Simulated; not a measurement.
HF and related structures: several calculations on one system

**1. Relaxation**

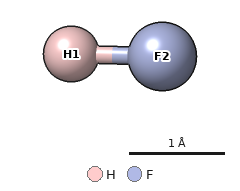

Starting structure of HF. The picture is a ball-and-stick view, seen at a tilt.



Level of theory: RKS PBE0-D4/def2-TZVP.

Input
```yaml
crystal:
  periodic: [false, false, false]
  atoms:
    - {symbol: H, position_ang: [-0.038947, 2.147737, -0.525900]}
    - {symbol: F, position_ang: [-0.686501, 2.269754, -1.243028]}
basis:
  gaussian: {orbitals: def2-TZVP}
hamiltonian: {xc: pbe0, dispersion: d4}
relax: {f_tol: 0.005, max_steps: 200}
```

What does the optimiser find from here?

Answer. The largest moves after the best rigid fit, 0.027 Å, are those of H1 and F2. By element the largest moves are F 0.027 Å, H 0.027 Å. Near-neighbour distances that change, for instance: H1–F2 0.974 → 0.920 Å. The energy falls by 0.078 eV in 3 accepted moves (4 points after the start). The largest force component goes from 2 to 0.00016 eV/Å. The line search rejected the trial step at point 3 of the run, counted from 0.

Final geometry:

```xyz
2

H    -0.0568    2.1511   -0.5457
F    -0.6686    2.2664   -1.2232
```

**2. Relaxation**

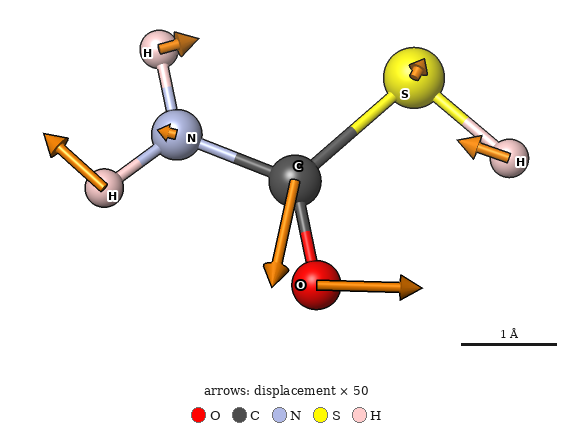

A relaxation of CH₃NOS. The starting structure is drawn; orange arrows show the displacements, 50 times their true length. The two geometries are superimposed by the best rigid fit.

Style: ball-and-stick. Shown at a tilt.

It is one of the separated products of a reaction.

Level of theory: RKS PBE0-D4/def2-TZVP.

The input:
```yaml
crystal:
  periodic: [false, false, false]
  atoms:
    - {symbol: O, position_ang: [-0.754810, -0.299980, -0.735985]}
    - {symbol: C, position_ang: [0.073292, -0.362693, 0.159893]}
    - {symbol: N, position_ang: [0.390189, -1.521282, 0.758667]}
    - {symbol: S, position_ang: [0.965427, 1.033452, 0.794819]}
    - {symbol: H, position_ang: [0.362778, 1.902317, -0.042863]}
    - {symbol: H, position_ang: [1.070336, -1.573157, 1.494510]}
    - {symbol: H, position_ang: [-0.075948, -2.357433, 0.451020]}
basis:
  gaussian: {orbitals: def2-TZVP}
hamiltonian: {xc: pbe0, dispersion: d4}
relax: {f_tol: 0.005, max_steps: 200}
```

> What happened in the run?

The largest move after the best rigid fit is that of C2, 0.026 Å. By element the largest moves are C 0.026 Å, O 0.023 Å, H 0.018 Å, S 0.005 Å, N 0.004 Å. Near-neighbour distances that change, for instance: C2–S4 1.774 → 1.801 Å, O1–C2 1.222 → 1.202 Å, S4–H5 1.349 → 1.339 Å, C2–N3 1.342 → 1.351 Å. Bond angles that change, for instance: O1–C2–N3 122.1° → 124.7°. The energy falls by 0.027 eV in 4 accepted moves (5 points after the start). The largest force component goes from 1.3 to 0.0049 eV/Å. The line search rejected the trial step at point 4 of the run, counted from 0. The run took about 40 core-seconds on a shared host.

**3. Reaction**

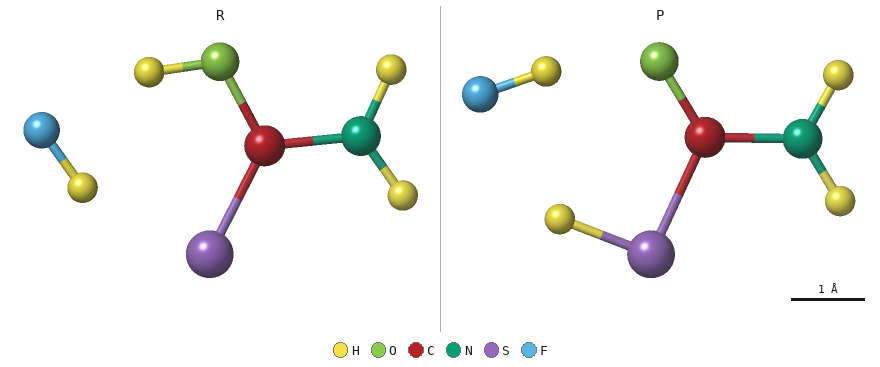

Reactant (R) and product (P) of one elementary step of CH$_{4}$FNOS. The picture is a ball-and-stick view, seen face on.

Stationary points at PBE0-D4/def2-TZVP, single-point energies with CCSD(T)/CBS, PBE0-D4, wB97X-V, SPW92 (LDA) (def2-TZVPP where no basis is named). The energies are electronic, without zero-point or thermal terms, and both ends are the minima reached downhill from the saddle, with any fragments still in contact. CCSD(T)/CBS stands for a frozen-core estimate: MP2 correlation extrapolated from def2-TZVPP and def2-QZVPP, CCSD(T) minus MP2 from the smaller set.

What is the transition state like, and how high is the barrier?

From R over the saddle to P, bonds form: F–H (1.68 → 1.19 → 0.96 Å), H–S (1.98 → 1.51 → 1.35 Å). Bonds break: H–O (0.98 → 1.15 → 1.56 Å), F–H (0.97 → 1.29 → 2.04 Å). The saddle has one imaginary mode, 1109i cm⁻¹. With CCSD(T)/CBS the barrier is 44.4 kJ/mol from R and 47.1 kJ/mol from P, and P lies 2.7 kJ/mol below R.

| level | barrier from R (kJ/mol) | barrier from P (kJ/mol) | P less R (kJ/mol) |
| --- | --- | --- | --- |
| CCSD(T)/CBS | 44.4 | 47.1 | −2.7 |
| PBE0-D4 | 32.2 | 30.0 | 2.2 |
| wB97X-V | 37.0 | 41.0 | −4.0 |
| SPW92 (LDA) | 2.9 | −10.0 | 12.9 |

Against CCSD(T)/CBS, wB97X-V comes closest on the barrier from R (−7.5 kJ/mol) and SPW92 (LDA) misses most (−41.6 kJ/mol).

The saddle point in the same view, with dashed sticks for the bonds that form or break:

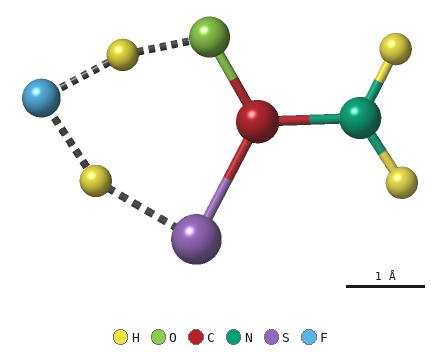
